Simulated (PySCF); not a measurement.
# Excited-state calculation of C3H4O2

C3H4O2 (2-oxetanone), computed with TDDFT BLYP/6-311G**, vertical, gas phase, core orbitals frozen in the response (PySCF 2.14.0).

The geometry comes from this level: GFN2-xTB. It belongs to a series of runs on one base structure; here: BLYP/6-311G**; 1 states.

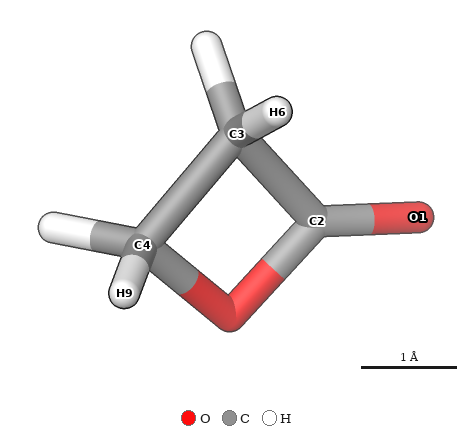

Figure 1. The structure (stick view, seen at a tilt; atoms are numbered from 1 in the order of the input). Bond lengths as drawn: C–C 1.52 to 1.53 Å, C–H 1.09 Å and C–O 1.19 to 1.44 Å.

Key numbers

| quantity | value |
| --- | --- |
| outcome | converged |
| total energy | −267.155622 hartree |
| HOMO | −6.32 eV |
| LUMO | −0.68 eV |
| dipole moment | 3.85 D |
| mean polarisability | 35.94 a.u. |
| lowest singlet excitation | 5.83 eV |
| hardware | 1 CPU thread, shared host |
| wall time | 14 s |
| peak memory | 0.44 GiB |

Settings noted for this run: BLYP/6-311G**; 1 states.

Input file
```
{"job": {"kind": "uv", "xc": "BLYP", "basis": "6-311G**", "nstates": 1, "ntriplets": 2, "tda": false}, "charge": 0, "multiplicity": 1}
O      2.273380    -0.556955    -0.178797
C      1.097983    -0.406891    -0.124780
C      0.146603     0.734051     0.193516
C     -0.921961    -0.329846    -0.081669
O      0.103832    -1.302115    -0.354807
H      0.205757     1.103482     1.213447
H      0.187211     1.566167    -0.503696
H     -1.548879    -0.168047    -0.959093
H     -1.530364    -0.633851     0.770699
```

The first line tells a small driver script what to run in PySCF; the rest is the geometry in Å.

Launched with:
```bash
OMP_NUM_THREADS=1 python <driver script> task.json out
```

Log
```
coarse grid: 7912 points
cycle   1  E = -266.9438137237  dE =  8.714e-01  |g| = 1.059e+00  |ddm| = 2.497e+00
cycle   2  E = -265.8930173140  dE =  1.051e+00  |g| = 2.508e+00  |ddm| = 3.883e+00
cycle   3  E = -267.0719866663  dE = -1.179e+00  |g| = 5.861e-01  |ddm| = 3.436e+00
cycle   4  E = -267.1349917795  dE = -6.301e-02  |g| = 2.270e-01  |ddm| = 4.986e-01
cycle   5  E = -267.1420626105  dE = -7.071e-03  |g| = 9.422e-02  |ddm| = 1.618e-01
cycle   6  E = -267.1439500787  dE = -1.887e-03  |g| = 1.552e-02  |ddm| = 6.709e-02
cycle   7  E = -267.1439963948  dE = -4.632e-05  |g| = 4.551e-03  |ddm| = 1.170e-02
cycle   8  E = -267.1440012482  dE = -4.853e-06  |g| = 1.029e-03  |ddm| = 5.853e-03
final grid: 77528 points
cycle   9  E = -267.1556028994  dE = -2.677e-05  |g| = 9.966e-03  |ddm| = 2.510e-02
cycle  10  E = -267.1555358825  dE =  6.702e-05  |g| = 2.112e-02  |ddm| = 1.729e-02
cycle  11  E = -267.1556191241  dE = -8.324e-05  |g| = 3.742e-03  |ddm| = 1.430e-02
cycle  12  E = -267.1556215391  dE = -2.415e-06  |g| = 1.179e-03  |ddm| = 3.238e-03
cycle  13  E = -267.1556217279  dE = -1.888e-07  |g| = 5.488e-04  |ddm| = 9.812e-04
cycle  14  E = -267.1556217881  dE = -6.024e-08  |g| = 6.716e-05  |ddm| = 3.775e-04
cycle  15  E = -267.1556217892  dE = -1.025e-09  |g| = 2.157e-05  |ddm| = 7.646e-05
cycle  16  E = -267.1556217893  dE = -1.036e-10  |g| = 1.915e-06  |ddm| = 1.464e-05
```

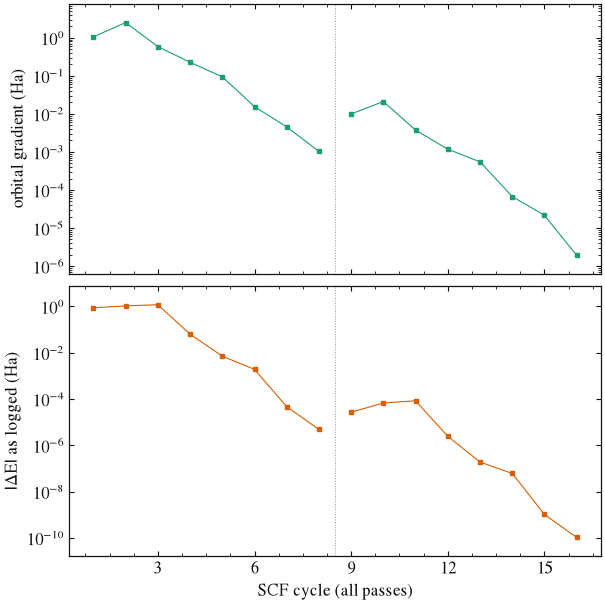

Figure 2. Convergence of the self-consistent field: orbital gradient and size of the energy change against the SCF cycle. The dotted line marks the change from a coarse to the final integration grid. The first 8 cycles use a coarse grid, the final grid takes over at cycle 9, and the field converges after 16 cycles in all.

```
converged SCF energy = -267.1556217893

Static polarisability (au): isotropic 35.944, principal 28.100 33.539 46.192

Singlet excitations
state   eV       nm        f      main configurations
  1   5.8285    212.7   0.00139   H->L 1.00

Triplet excitations (Tamm-Dancoff, eV): 5.3221 5.8437
```

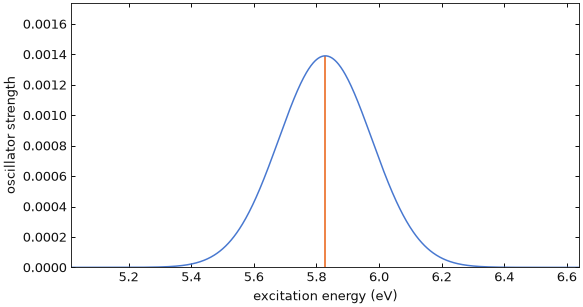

Figure 3. Computed excitations as sticks (degenerate states added up, dark ones marked on the axis), with a Gaussian envelope of 0.35 eV full width at half maximum, scaled to the tallest. Of the 1 states the lowest lies at 5.83 eV (f = 0.001); the strongest line is at 5.83 eV, or 213 nm (f = 0.001).

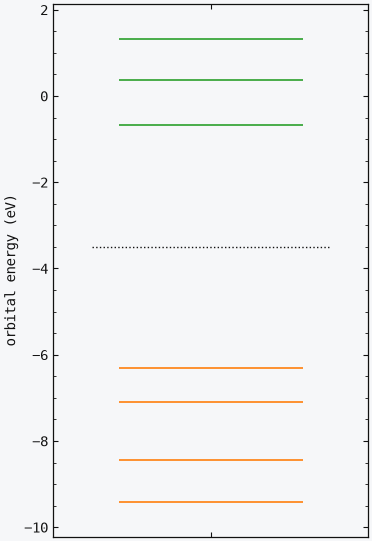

Figure 4. Orbital energies near the frontier; the dotted line parts filled from empty levels, and levels within 0.02 eV of each other stand side by side. Highest filled −6.32 eV, lowest empty −0.68 eV, 5.64 eV apart.

Hardware: one thread of Arm Neoverse N1. The machine was shared with other jobs.
